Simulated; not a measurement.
# Liquid Na2CO3 at 1140 K (114 atoms): from LDA to hybrid functionals, part 4 of 4

Wanted: a ladder of functionals for liquid Na2CO3 at 1140 K (114 atoms) at one geometry.

Kohn-Sham DFT, PBE, PAW (set soft_2), plane waves.

The cell: 19 C, 57 O and 38 Na. The network of bonds at the start is that of the classical potential that made the cell. Sampling is at Γ alone, for a cell whose shortest periodic width is 12 Å.

So far. Step 7 (Functional PBEsol): Forces differ from the reference by 119 meV/Å r.m.s., 5.0 % of their size; the pressure by -1.7 GPa. Step 8 (Functional B3LYP): Forces differ from the reference by 324 meV/Å r.m.s., 14 % of their size; the pressure by -2.1 GPa and the gap by +1.8 eV. It took 50 s and 20 cycles; the reference's time can't be set against it, since the two runs asked for unlike analyses.

### 10. The reference in detail (continued)

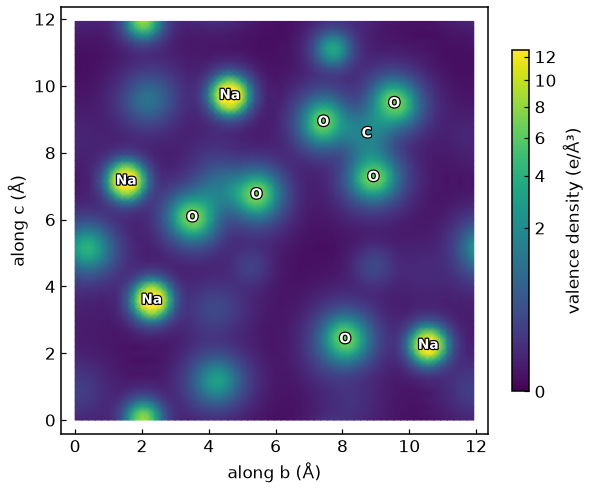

Valence density in the bc plane at fractional x = 0.587, with atoms of O and C and Na within 0.2 Å of it. It is the smooth field of the valence electrons, not physical close to the nuclei. The map starts off the cell's origin, so that atoms lie inside it. The colour scale is stretched toward low values.

Mean Löwdin charges: C +0.64, Na +0.79, O -0.65 e (they miss 0.69 % of the electrons, so they add up to more than the cell's charge). The largest share in the top eV of filled states is O p (99 % of the projected weight), and in the lowest eV of empty states Na s (61 % of the projected weight).

### 11. Structure statistics

These statistics describe the geometry on which the runs were made.

Density 1.97 g/cm³, 14.89 Å³ an atom.

Pair distribution functions g(r), in bins of 0.2 Å:

```csv
r (Å),total,O-O,O-Na,O-C,Na-Na,Na-C,C-C
1.10,0.38,0.00,0.00,2.26,0.00,0.00,0.00
1.30,3.27,0.00,0.00,19.65,0.00,0.00,0.00
1.50,0.05,0.00,0.00,0.31,0.00,0.00,0.00
1.70,0.00,0.00,0.00,0.00,0.00,0.00,0.00
1.90,0.05,0.21,0.00,0.00,0.00,0.00,0.00
2.10,0.74,2.60,0.27,0.00,0.00,0.00,0.00
2.30,1.48,2.19,2.77,0.00,0.00,0.17,0.00
2.50,1.16,0.00,3.17,0.00,0.15,0.74,0.00
2.70,0.96,0.00,1.97,0.00,0.51,2.18,0.00
2.90,0.93,0.24,1.23,0.07,0.68,3.32,0.00
3.10,0.84,0.70,0.95,0.00,0.79,2.35,0.00
3.30,0.95,1.03,0.86,0.17,1.06,2.31,0.33
3.50,0.89,1.01,0.49,0.56,1.77,1.60,0.00
3.70,0.89,0.69,0.89,0.94,1.23,1.15,0.00
3.90,0.93,1.04,0.97,0.99,1.04,0.62,0.00
4.10,1.10,1.02,0.93,1.48,1.64,0.62,1.36
4.30,1.19,1.36,1.03,1.71,1.26,0.25,1.59
4.50,1.06,1.42,0.83,1.32,1.16,0.23,1.83
4.70,1.17,1.13,1.06,1.83,0.93,0.63,2.03
4.90,1.00,1.14,0.89,1.11,1.02,0.70,1.71
5.10,1.02,1.16,0.76,1.42,0.94,0.57,2.74
5.30,0.86,1.19,0.73,0.91,0.57,0.50,1.73
5.50,1.04,0.98,0.99,1.21,0.89,1.23,1.11
5.70,1.09,0.99,1.10,1.02,1.21,1.44,0.57
5.90,1.02,0.84,1.09,1.11,0.98,1.04,1.30
```

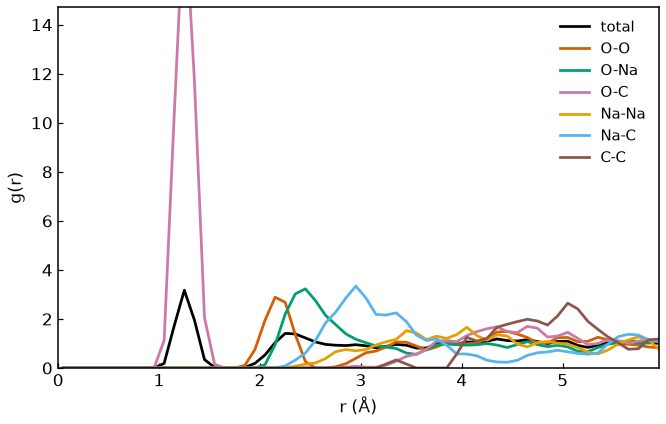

Pair distribution functions, lightly smoothed, with peaks cut at 14.

Bonds by pair of elements; cutoffs follow the first minimum of g(r), held within bounds set by covalent radii, and pairs that aren't listed don't count as bonded:

```csv
pair A-B,cutoff (Å),bonds,mean length (Å),spread (Å),shortest (Å),B about A,A about B
O-Na,3.09,206,2.59,0.243,2.11,3.61,5.42
O-C,1.73,57,1.27,0.05,1.16,1,3
```

How many atoms have how many bonded neighbours:

```csv
element,mean,3,4,5,6,7
C,3,19,0,0,0,0
Na,5.42,0,7,14,11,6
O,4.61,0,27,25,5,0
```

For some of the pairs, g(r) has its first main peak near 2.2 Å (O-O), 2.4 Å (O-Na), 1.3 Å (O-C) and 2.9 Å (Na-C). With the cutoffs above, all C atoms have 3, 37 % of Na atoms have 5 and 47 % of O atoms have 4 bonded neighbours.

Local excerpt of 8 atoms (numbers count through the whole input) about Na114, picked at random; x, y, z are measured from there.

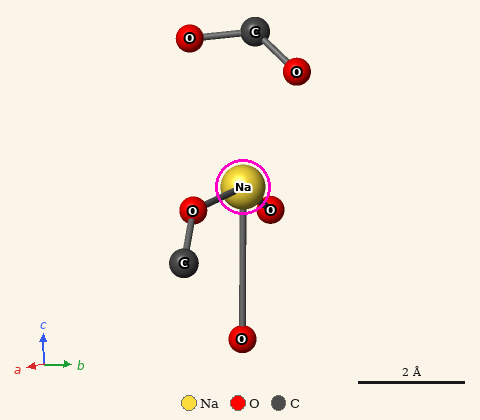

The atoms of the table, within 3.4 Å (arrows a, b, c point along x, y, z); some may hide others; the central atom is ringed.

```csv
atom,x,y,z,distance (Å),bonds,Löwdin charge (e),Fx,Fy,Fz (eV/Å)
Na114,0.00,0.00,0.00,0.00,4,0.83,0.49,0.05,-0.19
O32,2.23,0.11,-0.24,2.25,5,-0.73,0.52,0.62,0.01
O24,-2.54,-0.78,-0.68,2.75,5,-0.62,6.81,-5.63,4.38
O68,-0.13,-0.18,-2.91,2.92,5,-0.58,-0.50,-3.72,8.51
O28,0.90,1.71,2.31,3.01,4,-0.67,0.34,1.74,-3.06
C25,0.61,0.69,3.03,3.16,3,0.65,3.28,2.47,-1.59
O26,1.33,-0.33,2.95,3.25,6,-0.63,0.55,-3.14,-0.38
C29,3.19,0.39,-1.15,3.41,3,0.65,-5.99,-5.92,3.69
```

The column of bonds counts only the pairs O-Na within 3.09 Å, O-C within 1.73 Å; other neighbours, such as metal atoms beside each other in a compound, aren't counted, and periodic images can show an atom twice.

### 12. What came out

* free energy per atom: -821.2239 eV/atom
* pressure: 5.547 GPa
* r.m.s. force component: 2.384 eV/Å
* gap (highest filled to lowest empty level): 1.067 eV
* wall time of the 7 DFT runs: 2.7 min

**Reading.** In order of size, the gap is 0.894 eV (LDA), 1.07 eV (PBE), 1.07 eV (PBEsol), 1.51 eV (r2SCAN), 2.61 eV (HSE06), 2.90 eV (B3LYP) and 3.38 eV (PBE0). Among the changes of functional, dispersion, potentials or spin set against this reference, functional PBE0 moves the forces most, by 430 meV/Å r.m.s. (18 %). The gap changes by +1.54 eV with HSE06.

Between filled and empty levels lie 1.07 eV (at Γ alone); a semilocal functional tends to put such gaps too low. In a disordered cell it changes from sample to sample and from frame to frame. With the cutoffs above, all C atoms have 3, 37 % of Na atoms have 5 and 47 % of O atoms have 4 bonded neighbours.

**Limits.** The force components of 2.4 eV/Å r.m.s. come partly from thermal motion and partly from the difference between the classical potential and DFT. The stress is far from hydrostatic: its diagonal is 3.6, 4.5, 8.5 GPa, compression counted positive. The pressure of 5.5 GPa is that of one thermal frame, in which the classical model's bond lengths enter as well as the volume, without the kinetic term.

Measured cost of this study's runs, whether or not they are used above (SCF and DOS, Na2CO3, 114 atoms, k-mesh 1×1×1), all on 1 × NVIDIA H100 80GB HBM3 with 6 threads of AMD EPYC 7R13 (Zen 3), shared host:

| level | cutoff | wall time |
| --- | --- | --- |
| PBE | 420 eV | 4.2 s |
| HSE06 | 420 eV | 51 s |
| r2SCAN | 500 eV | 6.7 s |
| LDA | 420 eV | 4.3 s |
| PBE0 | 420 eV | 45 s |
| PBEsol | 420 eV | 4.1 s |
| B3LYP | 420 eV | 50 s |

[Logs are printed without paths, hosts, clocks, repeated set-up lines and the standing remarks that a program may print on its own settings, such as how far it seeks lower states.]

[Hosts, paths, dates, database ids (printed as entryN), source tags and the programs' standing remarks are cut or masked in the printed files.]
